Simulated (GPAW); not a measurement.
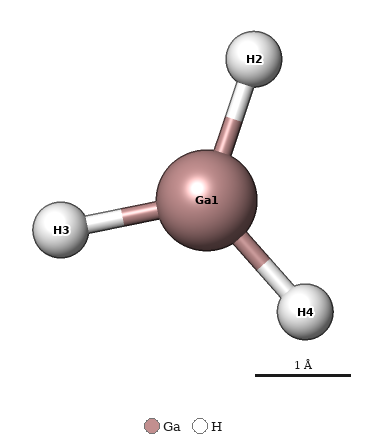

**Figure 1.** The structure as given in the input (ball-and-stick view, seen on its broad side; atoms are numbered from 1 in the order of the input). Sticks mark near contacts. Bond lengths as drawn: Ga–H 1.57 Å.

# Atomisation calculation, with input and output: GaH$_{3}$

System: GaH$_{3}$, SMILES [H][Ga]([H])[H].
Method: revPBE/real-space grid, scalar-relativistic datasets (GPAW 26.7.0).

The geometry comes from this level: GFN2-xTB.

**Input (calc.py)**
```python
import numpy as np
from ase import Atoms
from ase.units import Bohr
from gpaw import GPAW

positions_bohr = np.array(
              [[ -0.000302,   0.000113,   0.002419],
               [  2.959481,  -0.055067,   0.025266],
               [ -1.432072,   2.590833,  -0.035187],
               [ -1.527107,  -2.535880,   0.007502]])
atoms = Atoms('GaHHH', positions=positions_bohr * Bohr)
atoms.set_cell([12.0, 12.0, 12.0])
atoms.center()

gpaw_calc = GPAW(mode='fd', symmetry='off', h=0.18, xc='revPBE', maxiter=100, txt='-')
atoms.calc = gpaw_calc

xcs = ['GGA_XC_XLYP', 'GGA_X_N12+GGA_C_N12', 'revTPSS', 'MGGA_X_SCAN+MGGA_C_SCAN']
e = atoms.get_potential_energy()
e_mol = {'revPBE': e}
for xc in xcs:
    e_mol[xc] = e + gpaw_calc.get_xc_difference(xc)

e_atom = {}
for symbol in sorted(set(atoms.symbols)):
    atom = Atoms(symbol, cell=atoms.cell, pbc=atoms.pbc)
    atom.center()
    atom.calc = GPAW(mode='fd',
                     h=0.18,
                     xc='revPBE',
                     maxiter=150,
                     symmetry='off',
                     hund=True,
                     txt=f'{symbol}_atom.txt')
    e = atom.get_potential_energy()
    e_atom[symbol] = {'revPBE': e}
    for xc in xcs:
        e_atom[symbol][xc] = e + atom.calc.get_xc_difference(xc)

atomisation = {xc: sum(e_atom[x][xc] for x in atoms.symbols) - e_mol[xc] for xc in e_mol}
for xc, de in atomisation.items():
    print(f'{xc:32} {de:9.3f} eV')
```

Hardware: 1 thread of Intel Xeon @ 2.50GHz (Skylake/Cascade Lake), 189 GiB of memory available, shared host.

Command:
```bash
python calc.py > calc.log
```

**What the program printed**
```
__  _  _
 | _ |_)|_||  |
 |__||  | ||/\| - 26.7.0

units:  Angstrom and eV
cores:  1
OpenMP: False

Versions:
  Python: 3.12.14
  ASE:    3.29.0
  Numpy:  2.5.5
  Scipy:  1.18.1
  Libxc:  7.0.0

Input parameters:
  mode=FD(),
  h=0.18,
  maxiter=100,
  symmetry=Symmetry(point_group=False, time_reversal=False),
  xc=XC(name='revPBE')

Diagonalizing LCAO Hamiltonian
Converting LCAO to fd mode
        .----------------------------.
       /|                            |
      / |                            |
     /  |                            |
    /   |                            |
   /    |                            |
  /     |                            |
 *      |                            |
 |      |                            |
 |      |                            |
 |      |        H                   |
 |      |         Ga  H              |
 |      |      H                     |
 |      |                            |
 |      |                            |
 |      .----------------------------.
 |     /                            /
 |    /                            /
 |   /                            /
 |  /                            /
 | /                            /
 |/                            /
 *----------------------------*

Atoms  # Å, Bohr magnetons
|   | symbol |        x |        y |        z |    initial magnetic moments |
|---|--------|----------|----------|----------|-----------------------------|
| 0 |     Ga | 5.620850 | 5.985520 | 6.003905 | ( 0.0000,  0.0000,  0.0000) |
| 1 |      H | 7.187100 | 5.956320 | 6.015995 | ( 0.0000,  0.0000,  0.0000) |
| 2 |      H | 4.863190 | 7.356470 | 5.984005 | ( 0.0000,  0.0000,  0.0000) |
| 3 |      H | 4.812900 | 4.643530 | 6.006595 | ( 0.0000,  0.0000,  0.0000) |

Unit cell  # Å
| periodic |         x |         y |         z |   lengths |    angles |
|----------|-----------|-----------|-----------|-----------|-----------|
|       no | 12.000000 |  0.000000 |  0.000000 | 12.000000 | 90.000000 |
|       no |  0.000000 | 12.000000 |  0.000000 | 12.000000 | 90.000000 |
|       no |  0.000000 |  0.000000 | 12.000000 | 12.000000 | 90.000000 |

Number of symmetries: 1
Symmetry operations  # r_c * U_cc + t_c -> r_c
|   | kind |            matrix            |
|---|------|------------------------------|
| 0 |  E   |  1, 0, 0,  0, 1, 0,  0, 0, 1 |

BZ-sampling:
  Number of BZ points: 1
  Number of IBZ points: 1

  Monkhorst-Pack size: [1, 1, 1]
  Monkhorst-Pack shift: [0, 0, 0]

K-points  # in reciprocal-cell coordinates
|   |                                coordinates |     weight |
|---|--------------------------------------------|------------|
| 0 | (  0.00000000,   0.00000000,   0.00000000) | 1.00000000 |

Uniform wave function grid shape: (np.int64(67), np.int64(67), np.int64(67))
Spin-components: 1 (collinear spins)
Bands:           7
Projectors:      14
Spin-degeneracy: 2
Datatype:        float64

  Storage: CPU
  Wave functions: 16_842_728 bytes (16_842_728 per core)

Parallelization:
  kpt:    1
  domain: 1
  band:   1

Density:
  Valence electrons: 6.0
  Components: 1
  Grid points: [68 68 68]
  Charge: 0.0  # |e|

Potential:
  Grid points: [68 68 68]

species:
  Ga:
    name:    Gallium
    Z:       31.0
    valence: 3
    core:    28
    charge:  0.0  # [|e|]
    file:    Ga.revPBE.gz
    compensation charges:
      type: gauss
      rc: 0.37  # [Å]
      lmax: 2
    cutoffs:
      filter: 2.06  # [Å]
      core: 4.17  # [Å]
    projectors
    | kind |    occ | energy [eV] | rcut [Å] |
    |------|--------|-------------|----------|
    |   4s |  2.000 |      -8.879 |    1.164 |
    |   4p |  1.000 |      -2.530 |    1.164 |
    |    s |        |      18.332 |    1.164 |
    |    p |        |      24.682 |    1.164 |
    |    d |        |       0.000 |    1.164 |

    Using partial waves for Ga as LCAO basis

  H:
    name:    Hydrogen
    Z:       1.0
    valence: 1
    core:    0
    charge:  0.0  # [|e|]
    file:    H.revPBE.gz
    compensation charges:
      type: gauss
      rc: 0.15  # [Å]
      lmax: 2
    cutoffs:
      filter: 0.85  # [Å]
      core: 0.53  # [Å]
    projectors
    | kind |    occ | energy [eV] | rcut [Å] |
    |------|--------|-------------|----------|
    |   1s |  1.000 |      -6.547 |    0.476 |
    |    s |        |      20.664 |    0.476 |
    |    p |        |       0.000 |    0.476 |

    Using partial waves for H as LCAO basis

Reference energy: -52926.891709  # eV

eigensolver:
  PPCG
  Converge bands: occupied
  niter=2

density mixing:
  MSR1-Mixer
  Pratt-step length: 0.05
  Maximum mixing coefficient: 0.75
  Old densities: 10
  SVD Regularization: 0.005
  Good broyden scale: 1.0
  Trust region scale: 1.0
  Backstep threshold: 4.0
  History deletion threshold: 6.0
  Fourier metric: weight=20.0, sigma=0.015

occupation numbers:
  # Zero width

FastPoissonSolver using
    Stencil: 6*3+1=19 point O(h^6) finite-difference Laplacian
    FFT axes: []
    FST axes: [np.int64(0), np.int64(1), np.int64(2)]

xc functional:
  name: revPBE with 2 nearest neighbor stencil
interpolation: tri-quintic # 5. degree polynomial

Initialization done in: 8.729 s

convergence criteria:
- Maximum [total energy] change in last 3 cyles: 0.0005 eV / valence electron
- Maximum integral of absolute [dens]ity change: 0.0001 electrons / valence electron
- Maximum integral of absolute [eigenst]ate change: 4e-08 eV^2 / valence electron
maximum number of iterations: 100

SCF iterations
|iter     |     time |      energy | eigst |  dens |
|---------|----------|-------------|-------|-------|
|iter:   1| 00:00:10 |  -12.377089 | +1.10 |       |
|iter:   2| 00:00:15 |  -12.254766 | -0.03 | -0.45 |
|iter:   3| 00:00:18 |  -11.223190 | +0.20 | -0.48 |
|iter:   4| 00:00:22 |  -11.232859 | -0.58 | -1.23 |
|iter:   5| 00:00:26 |  -11.238757 | -1.63 | -1.61 |
|iter:   6| 00:00:30 |  -11.238911 | -2.49 | -2.39 |
|iter:   7| 00:00:34 |  -11.238925c| -3.44 | -3.15 |
|iter:   8| 00:00:38 |  -11.238927c| -4.27 | -3.58 |
|iter:   9| 00:00:42 |  -11.238927c| -5.13 | -4.16c|
|iter:  10| 00:00:45 |  -11.238927c| -5.91 | -4.42c|
|iter:  11| 00:00:49 |  -11.238927c| -6.78 | -5.03c|
|iter:  12| 00:00:53 |  -11.238927c| -7.53c| -5.35c|

Converged in 12 steps
SCF loop duration: 44.923 s (3.744 s/step)
Energy contributions relative to reference atoms: (reference = -52926.891709)

Energy contributions:
  Kinetic:          23.059551
  Coulomb:         -23.115717
  Zero:              0.017173
  External:          0.000000
  Xc:              -11.199935
  Entropy:           0.000000
  Spinorbit:         0.000000
  ----------------------------
  Free energy:     -11.238927
  Extrapolated:    -11.238927

dipole moment: (-0.000095, 0.000049, 0.001149)  # |e|*Ang

Fermi level: -4.945
Eigenvalues  # (at kpt = [0.000, 0.000, 0.000])
| band index |      eig [eV] | occ [0-2] |
|------------|---------------|-----------|
|          0 |       -11.362 |     2.000 |
|          1 |        -7.357 |     2.000 |
|          2 |        -7.355 |     2.000 |
|          3 |        -2.534 |     0.000 |
|          4 |        -0.354 |     0.000 |
|          5 |         0.653 |     0.000 |
|          6 |         0.755 |     0.000 |

Gap: 4.821 eV
Transition (v -> c):
  (s=0, k=0, n=2, [0.00, 0.00, 0.00]) -> (s=0, k=0, n=3, [0.00, 0.00, 0.00])
No difference between direct/indirect transitions
vacuum-level: 0.000  # V
revPBE                               7.708 eV
GGA_XC_XLYP                          7.893 eV
GGA_X_N12+GGA_C_N12                  8.072 eV
revTPSS                              8.568 eV
MGGA_X_SCAN+MGGA_C_SCAN              8.301 eV
```

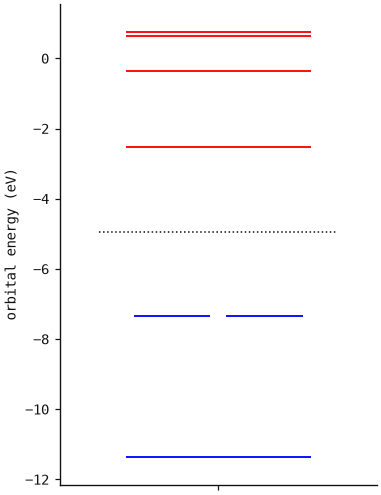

**Figure 2.** Orbital energies near the frontier; the dotted line parts filled from empty levels, and levels within 0.02 eV of each other stand side by side. Highest filled −7.36 eV, lowest empty −2.53 eV, 4.83 eV apart.

**Key numbers**

- outcome: converged
- energy relative to the program's reference atoms: −11.2389 eV
- atomisation energy: 7.708 eV
- HOMO: −7.36 eV
- LUMO: −2.53 eV
- dipole moment: 0.01 D
- wall time: 5.7 min
- peak memory: 1.8 GiB
